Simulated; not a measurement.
**RbRe$_{3}$: band-structure calculation**

The run: band-structure calculation of RbRe$_{3}$ (P4/mmm, 4 atoms in the cell). Method and program: DFT PBE, scalar-relativistic, plane waves, PAW, no spin polarisation.

The structure was made by a generator, so it may or may not be a known phase. Figures and captions count atoms from 1; the log counts them from 0 in places.

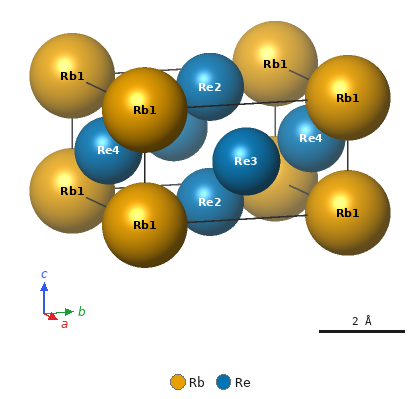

Fig. 1: The structure as given in the input (spheres-only view of the cell of the calculation, seen slightly off an axis; atoms are numbered from 1 in the order of the input).

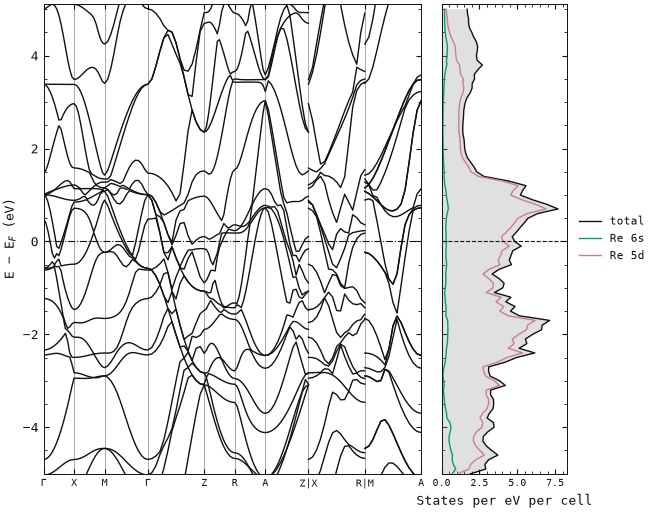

Fig. 2: Band structure along Γ–X–M–Γ–Z–R–A–Z|X–R|M–A and density of states (projected on Löwdin-orthogonalised atomic shells), with energies from the Fermi level. Bands cross the Fermi level: a metal at this level of theory.

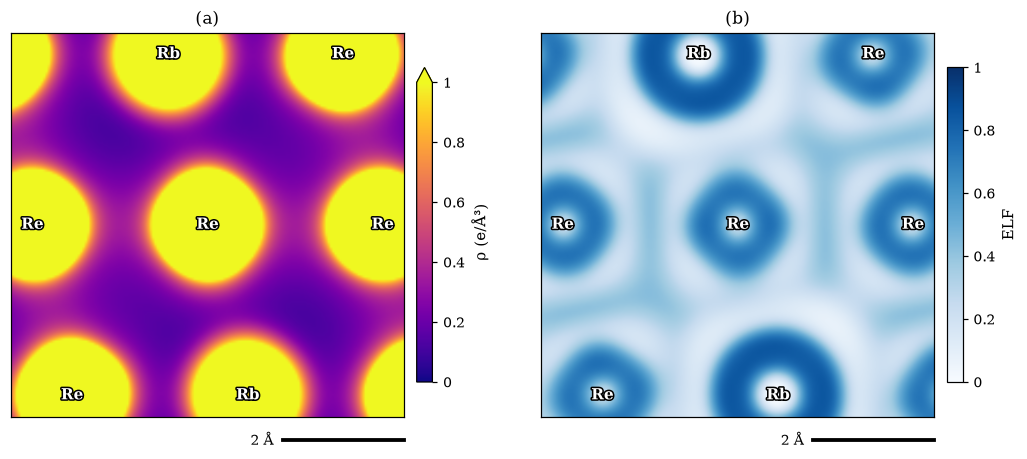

Fig. 3: (a) valence pseudo-density; (b) ELF on the (111) plane of the conventional cell. The plane passes through Rb and Re nuclei. Rb–Re (2.89 Å): ρ is about 0.26 e/Å³ halfway; the ELF is about 0.20 at the midpoint; no localised pair between them. Re–Re (2.89 Å): the density is about 0.35 e/Å³ at the midpoint; the ELF is about 0.40 at the midpoint, which marks metallic bonding. Away from the nuclei the density in this plane falls to 0.12 e/Å³ at its lowest. The strong features right at Rb and Re lie inside the PAW spheres (semicore, d or f shells) and say nothing about bonding. In a PAW calculation such maps are meaningful between the atoms, not at the nuclei.

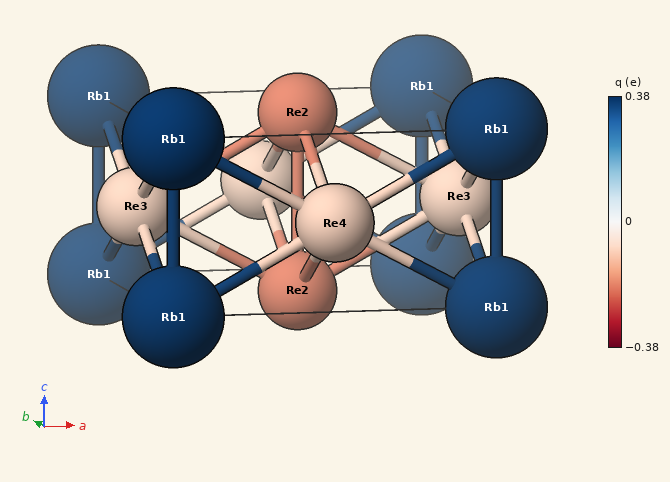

Fig. 4: Bader charges, as the colour of each atom (ball-and-stick view of the cell of the calculation, seen slightly off an axis; atoms are numbered from 1 in the order of the input). By element: Rb +0.37 and Re −0.20 to −0.08 e.

The input and output of the run follow.

**The input**
```yaml
crystal:
  lattice:
    - [5.0844317144, 0.0, 0.0]
    - [0.0, 5.0844317144, 0.0]
    - [0.0, 0.0, 2.7539563663]
  atoms:
    - { symbol: Rb, position: [0.0, 0.0, 0.0] }
    - { symbol: Re, position: [0.5, 0.5, 0.0] }
    - { symbol: Re, position: [0.0, 0.5, 0.5] }
    - { symbol: Re, position: [0.5, 0.0, 0.5] }
basis:
  ecutwfc: 420
kpoints:
  mp_grid: { grid: [10, 10, 16] }
  band_path:
    path:
      - [[0.0, 0.0, 0.0], [0.0, 0.5, 0.0], [0.5, 0.5, 0.0], [0.0, 0.0, 0.0], [0.0, 0.0, 0.5], [0.0, 0.5, 0.5], [0.5, 0.5, 0.5], [0.0, 0.0, 0.5]]
      - [[0.0, 0.5, 0.0], [0.0, 0.5, 0.5]]
      - [[0.5, 0.5, 0.0], [0.5, 0.5, 0.5]]
    npoints: 14
hamiltonian:
  xc: pbe
scf:
  occupations: { method: gaussian, width: 0.1 }
  n_extra_bands: 10
output:
  forces: true
  stress: true
  eigenvalues: true
  populations: true
  dos: { projected: true, de: 0.02, nscf_kmesh: { grid: [12, 12, 20] } }
  bader: true
  write_density: true
  write_potential: true
  elf: true
  volumetric_format: npy
```

Run as:
```bash
dft run input.yaml --threads 1 --pin off --max-ram 2048MiB --backend cpu --events-out ev --progress --plain --runs-dir out
```

**What the program printed**
```
scf.n_extra_bands = 10 over 27 filled bands (N_el = 54.0): the run solves 37 bands
Engine: dft, aarch64-unknown-linux-gnu
Pseudopotentials: kind: paw
Pseudopotential: Rb, paw, valence charge 9, recommended cutoff 420 eV (normal), Rb.paw
Pseudopotential: Re, paw, valence charge 15, recommended cutoff 420 eV (normal), Re.paw
Functional definition: PBE
  parameter kappa = 0.804
  parameter beta = 0.06672455060314922
  exchange = pbe_x(kappa = kappa, mu = beta*pi^2/3)
  correlation = pbe_c(beta = beta)
Crystal: 4 atoms, lattice volume = 71.194 Å³
Basis set: ecut = 420 eV, 1425 PW (Γ), exchange–correlation on 72×72×40 points (8 copies of the dense FFT grid, shifted against one another)
Bands: 37, of which v1, the nominal top of the filled ones, is band 27 counted from 1 (26 counted from 0)
Symmetry: 16 space group operations
Space group: P4/mmm (ITA 123), of the structure as read, at distance tolerance 4.1e-5 Å
k-points: 189 of 1600
Non-local potential: Rb, projectors of the file, l = 0: 3, l = 1: 2, l = 2: 2
Non-local potential: Re, projectors of the file, l = 0: 3, l = 1: 2, l = 2: 2, l = 3: 1
PAW form: soft (Blöchl's): semilocal exchange-correlation on the pseudo side does not see the compensation charge
PAW one-centre angular grid: Rb, 110 points (default); XC on 64 Gauss nodes
PAW one-centre angular grid: Re, 590 points (default); XC on 64 Gauss nodes
Initial density: superposition of atomic densities (neutral atoms: chi_scale 0, normalization atom), corrected by the library's trained network
Initial wavefunctions: pseudopotential atomic-orbital guess
Functional: x = pbe(κ = 0.804, μ = 0.2195149727645171), c = pbe(β = 0.06672455060314922)
SCF iter   1: F=—  HF=-35863.287971 eV  |F-HF|=—  |Δ(HF+E_count)|=         —  Δρ=2.31e-2  dr2=8.24e-1  ethr=1.77e-3  ⟨swp⟩=5.9  Hψ=29029  notcnv=0  defer=72
preconditioner: auto → Kerker (q_TF=auto, 2.605 Å⁻¹)  [metal: Δε(μ)=0.004 eV  Ē_g=7.615 eV  σ=0.100 eV  W_gap=0.02  n_scr=22 (ndim 8)  ℏωp=23.3 eV  f_vac=0.000  D(μ)=5.08/eV (n_scr^D=66)]
SCF iter   2: F=—  HF=-35863.235705 eV  |F-HF|=—  |Δ(HF+E_count)|=   5.23e-2  Δρ=1.26e-2  dr2=2.39e-1  ethr=1.53e-3  ⟨swp⟩=1.0  Hψ=8505  notcnv=0  defer=87
SCF iter   3: F=—  HF=-35863.212871 eV  |F-HF|=—  |Δ(HF+E_count)|=   2.28e-2  Δρ=1.54e-3  dr2=2.87e-3  ethr=4.43e-4  ⟨swp⟩=1.2  Hψ=6513  notcnv=0  defer=95
SCF iter   4: F=—  HF=-35863.212490 eV  |F-HF|=—  |Δ(HF+E_count)|=   3.82e-4  Δρ=3.72e-4  dr2=2.08e-4  ethr=5.31e-6  ⟨swp⟩=2.0  Hψ=7706  notcnv=0  defer=95
SCF iter   5: F=—  HF=-35863.212451 eV  |F-HF|=—  |Δ(HF+E_count)|=   3.82e-5  Δρ=1.16e-4  dr2=2.12e-5  ethr=3.85e-7  ⟨swp⟩=2.1  Hψ=8670  notcnv=0  defer=95
SCF iter   6: F=—  HF=-35863.212465 eV  |F-HF|=—  |Δ(HF+E_count)|=   1.39e-5  Δρ=2.62e-5  dr2=9.94e-7  ethr=3.92e-8  ⟨swp⟩=2.0  Hψ=8988  notcnv=0  defer=100
SCF iter   7: F=-35863.212465 eV  HF=-35863.212465 eV  |F-HF|=9.52e-9  |Δ(HF+E_count)|=   4.77e-8  Δρ=4.53e-6  dr2=1.93e-8  ethr=1.85e-10  ⟨swp⟩=13.8  Hψ=49409  notcnv=0
SCF 1 converged in 7 iterations: F = -35863.212465 eV  dr2 = 1.93e-8
  greatest PAW one-centre occupation: 1.000 electrons in one spin orbital (limit 2), on the Re atom at site 1 (counted from 0), in its partial waves of l = 0
NSCF: frozen V_eff on 129 k-points
NSCF: frozen V_eff on 308 k-points
SCF converged after 7 iterations
Free energy (F): -35863.212465 eV
Harris-Foulkes:  -35863.212465 eV  (|F-HF|=9.52e-9)
Internal energy: -35863.189957 eV  (E = F + TS)
E sigma→0 (E₀):  -35863.201211 eV
Entropy (-TS):   -0.022508 eV (-5.627 meV/atom)
Fermi energy:    18.366183 eV
--- Per-component energies (eV) ---
  E_band       = -419.885698
  E_kinetic    = 1808.596839
  E_local      = -3352.351889  (includes V_loc(G=0)·N_el)
  E_nonlocal   = 328.184042
  E_hartree    = 1153.412201
  E_xc         = -1337.462750
  E_vxc        = -1043.154779  (∫ρ·V_xc dr)
  E_paw        = -28596.327160  (= ΣΔE_a)
  E_vpaw       = -467.986580  (= ΣTr[D̂ρ^β])
  E_aug_tail   = -0.000220  (compensation charges beyond the density's cutoff)
  E_ewald      = -5867.241021
  E_smearing   = -0.022508  (= −TS)
  E_closure    = 0.000000  (closes the sum)
  Σ components = -35863.212465   (vs F -35863.212465, Δ=0.00e0)
--- Forces (eV/Å), atoms counted from 1 ---
  atom   1  Rb    -0.00000000     0.00000000     0.00000000
  atom   2  Re    -0.00000000    -0.00000000     0.00000000
  atom   3  Re     0.00000000     0.00000000     0.00000000
  atom   4  Re     0.00000000     0.00000000     0.00000000
  max |Σ_I F_I| component: 3.23e-29 eV/Å
--- Stress (GPa, compression-positive) ---
       -0.004151       0.000000       0.000000
        0.000000      -0.004151       0.000000
        0.000000       0.000000      -0.003565
  P = ⅓ Tr σ = -0.0040 GPa (-0.040 kbar)
--- Band table (eV; the first three rows and the last of 189) ---
  k-point 0: bands = ["-61.8047", "-61.5621", "-61.5604", "-23.8713", "-23.8713", "-23.5064", "-23.5064", "-23.2770", "-23.2655", "-23.2655", "-23.0730", "-23.0433", "-8.9593", "6.6054", "6.6054", "9.7322", "10.4570", "12.7478", "13.3378", "13.6718", "15.9224", "16.0290", "17.1373", "17.7497", "17.7874", "17.7874", "18.8476", "19.3729", "19.3729", "19.3821", "19.3821", "19.8387", "21.7514", "21.7514", "23.3742", "24.1027", "26.8759"]
  k-point 1: bands = ["-61.8031", "-61.5606", "-61.5591", "-23.8638", "-23.8638", "-23.5038", "-23.5038", "-23.3002", "-23.2683", "-23.2683", "-23.0977", "-23.0694", "-8.9242", "6.6270", "6.6270", "9.4148", "10.5947", "12.8961", "13.4905", "13.7297", "15.9957", "16.1952", "17.2439", "17.6602", "17.6602", "17.7963", "18.8653", "19.0331", "19.0331", "19.2486", "19.2486", "19.8080", "22.0609", "22.0609", "23.3014", "24.4289", "26.8290"]
  k-point 2: bands = ["-61.7988", "-61.5565", "-61.5553", "-23.8418", "-23.8418", "-23.4964", "-23.4964", "-23.3659", "-23.2769", "-23.2769", "-23.1678", "-23.1435", "-8.8223", "6.6891", "6.6891", "8.6319", "10.9659", "13.3224", "13.9018", "13.9294", "16.2190", "16.6101", "17.3178", "17.3178", "17.5495", "17.9352", "18.3404", "18.3404", "18.8937", "18.8937", "18.9162", "19.7095", "22.6216", "22.6216", "23.0914", "25.3377", "26.5955"]
  k-point 188: bands = ["-61.7643", "-61.5249", "-61.5249", "-23.9683", "-23.8317", "-23.8317", "-23.4656", "-23.4656", "-23.4616", "-23.4220", "-23.3914", "-23.3128", "-7.9186", "4.6851", "7.5686", "7.5686", "13.0735", "13.2753", "13.2753", "14.2516", "14.6657", "15.6365", "15.9108", "15.9108", "19.0921", "19.0921", "19.1439", "19.5041", "21.3955", "21.3955", "21.5960", "21.8514", "21.8514", "21.9545", "24.4892", "25.0176", "25.0176"]
--- Löwdin populations: 4 sites ---
  site symbol       q [e]
     0     Rb      8.2574
     1     Re     14.9195
     2     Re     15.0333
     3     Re     15.0333
  spilling = 0.014007 (of n_electrons = 54.000000)
--- Bader charges: 4 sites ---
  site symbol  charge [e]  shift [e]
     0     Rb      0.3651     0.0000
     1     Re     -0.1956     0.0000
     2     Re     -0.0848     0.0000
     3     Re     -0.0848     0.0000
  estimated error of the sums over rays = 4.8e-4 e
```

**File bader_charges.tsv**
```
# site	symbol	x_ang	y_ang	z_ang	partial_charge_e	electrons	volume_ang3	relative_density_drop	shared_charge_e	partial_wave_shift_e
# quadrature_error_electrons = 4.8e-4
0	Rb	0.0000	0.0000	0.0000	0.36514	36.63486	15.07	-	0.36514	0.00000
1	Re	2.5422	2.5422	0.0000	-0.19559	75.19559	18.63	-	-0.19559	0.00000
2	Re	0.0000	2.5422	1.3770	-0.08477	75.08477	18.75	-	-0.08477	0.00000
3	Re	2.5422	0.0000	1.3770	-0.08477	75.08477	18.75	-	-0.08477	0.00000
```

**Key numbers**

```csv
quantity,value
outcome,converged
space group (tolerance 0.01 Å),P4/mmm (123)
electrons treated,54
free energy,−35863.2125 eV
Fermi energy,18.366 eV
gap on the k-point mesh,none (metallic)
pressure,0.00 GPa
largest force (length of the vector),under 0.001 eV/Å
hardware,"1 thread of Arm Neoverse N1, 24 GiB of memory available, shared host"
wall time,2.7 min
peak memory,0.73 GiB
```

Spin–orbit coupling is left out, which matters for Re.
